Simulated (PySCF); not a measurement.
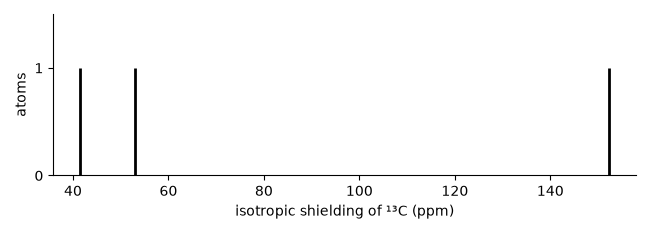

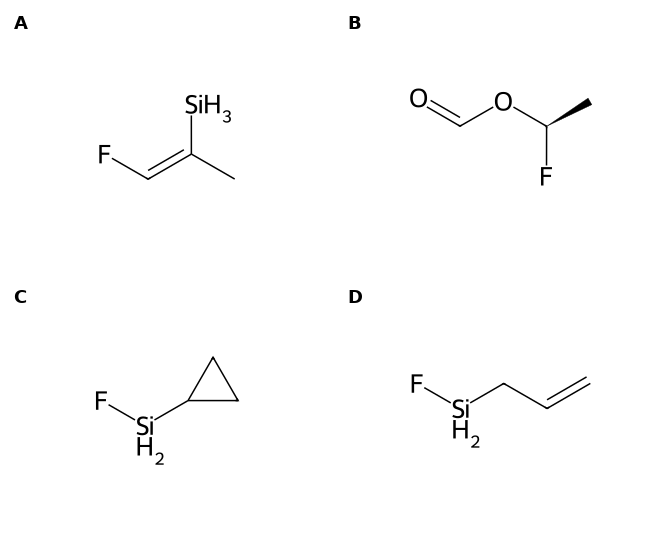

The sticks are computed shieldings of one of the molecules, for one fixed geometry (PBE0-D3(BJ)/def2-SVP) with near-equal lines merged to their mean. Low shielding means a high chemical shift. Method: GIAO PBE/pcSseg-2 NMR shielding, non-relativistic, gas phase (PySCF 2.14.0).

Which molecule gives this pattern?

Answer. D, `C=CC[SiH2]F`. Its 3 C atoms give lines at 41.4, 52.9, 152.4 ppm.

Timing: 4 timed runs behind this (PBE/pcSseg-2 NMR shielding; inputs of 11 to 12 atoms) took 44 to 69 s of wall time each, on one thread (processor not recorded).
